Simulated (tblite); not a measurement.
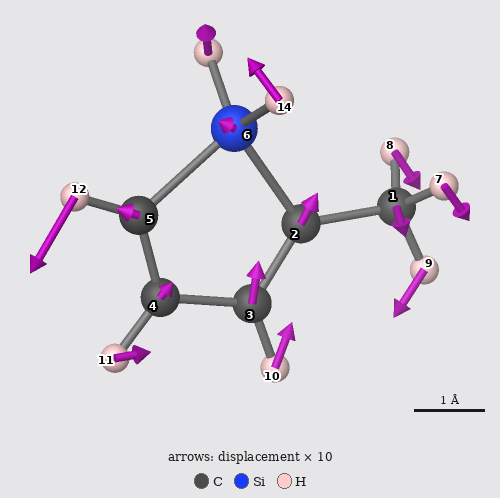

A relaxation of C5H8Si. The starting structure is drawn; purple arrows show the displacements, 10 times their true length. The two geometries are superimposed by the best rigid fit.

A ball-and-stick model, seen at a tilt.

These are results of GFN2-xTB geometry optimisation, gas phase (tblite 0.8.0), not measurements. 

**Atoms of which element are displaced furthest, and by how much?**

Hydrogen: up to 0.13 Å, against 0.06 Å for carbon.

**What did the optimiser do to the structure, and how much energy did it gain?**

An H atom moves most after the best rigid fit: 0.13 Å. By element the largest moves are H 0.13 Å, C 0.06 Å, Si 0.03 Å. Among the contacts that change: H–Si 1.484 → 1.464 Å, C–C 1.467 → 1.455 Å, C–H 1.092 → 1.082 Å, C–C 1.499 → 1.489 Å. Bond angles that change, for instance: Si–C–H 121.6° → 128.3°, C–C–Si 121.4° → 126.8°, C–C–H 127.0° → 122.5°. After 31 geometry steps the energy has fallen by 0.080 eV. The run took 0.28 s on 1 thread of Arm Neoverse N1, on a shared host.
